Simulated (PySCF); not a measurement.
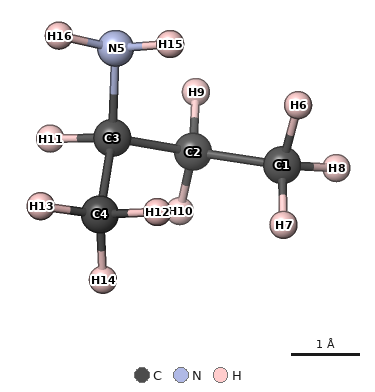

Starting structure of C4H11N. A ball-and-stick model, seen at a tilt.

The start comes from GFN2-xTB. Its atoms were then displaced at random by about 0.01 Å.

Level of theory: PySCF 2.14.0, density-fitted response routines, PBE0-D3(BJ)/def2-TZVP geometry optimisation, gas phase.

```xyz
16

C    -1.6896   -0.4506   -0.0790
C    -0.6791   -0.0089    0.9512
C     0.6865    0.3487    0.3715
C     1.3246   -0.7791   -0.4783
N     0.6232    1.6166   -0.3344
H    -1.8565    0.3558   -0.8337
H    -1.4070   -1.3469   -0.5824
H    -2.6505   -0.5934    0.4006
H    -1.0417    0.8799    1.5057
H    -0.5508   -0.8135    1.6885
H     1.3704    0.5156    1.2409
H     0.7184   -0.9119   -1.3801
H     2.2896   -0.5379   -0.7634
H     1.2740   -1.7140    0.0860
H     0.0250    1.5216   -1.1393
H     1.5445    1.9157   -0.6432
```

Q: Predict the outcome.

A: H7 moves most after the best rigid fit: 0.24 Å. Largest moves by element: H 0.24 Å, C 0.12 Å, N 0.09 Å. Among the contacts that change: C4–H13 1.035 → 1.093 Å, C1–H7 1.066 → 1.093 Å, C3–C4 1.550 → 1.525 Å, C1–H6 1.117 → 1.093 Å. Bond angles that change, for instance: H13–C4–H14 112.6° → 107.9°, C3–C4–H12 108.2° → 111.2°, C3–C4–H14 108.7° → 111.6°. The energy falls by 14.8 kJ/mol in 7 geometry steps.

History of the run:

```tsv
step	E − E(0), kJ/mol
0	0.00
1	-13.16
2	-14.49
3	-14.64
4	-14.70
5	-14.79
6	-14.82
7	-14.83
```

The structure at the end:

```xyz
16

C    -1.7425   -0.3442   -0.0835
C    -0.6655   -0.0450    0.9474
C     0.6932    0.3443    0.3684
C     1.3437   -0.7924   -0.4136
N     0.5666    1.5846   -0.3912
H    -1.9521    0.5274   -0.7089
H    -1.4670   -1.1742   -0.7388
H    -2.6791   -0.6161    0.4074
H    -1.0005    0.7766    1.5867
H    -0.5279   -0.9176    1.5944
H     1.3412    0.5752    1.2218
H     0.7568   -1.0494   -1.2998
H     2.3421   -0.5032   -0.7521
H     1.4443   -1.6951    0.1961
H     0.0457    1.4167   -1.2447
H     1.4819    1.9100   -0.6790
```

The end point in the same view:

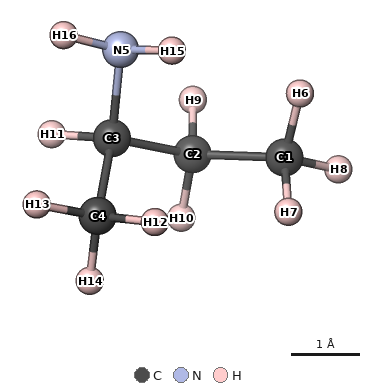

The PBE0-D3(BJ)/def2-TZVP geometry optimisation behind this (16 atoms in its input) took 3 min (wall time) on one thread of Arm Neoverse V1, with a peak memory of 1.1 GiB. The host was shared with other jobs.
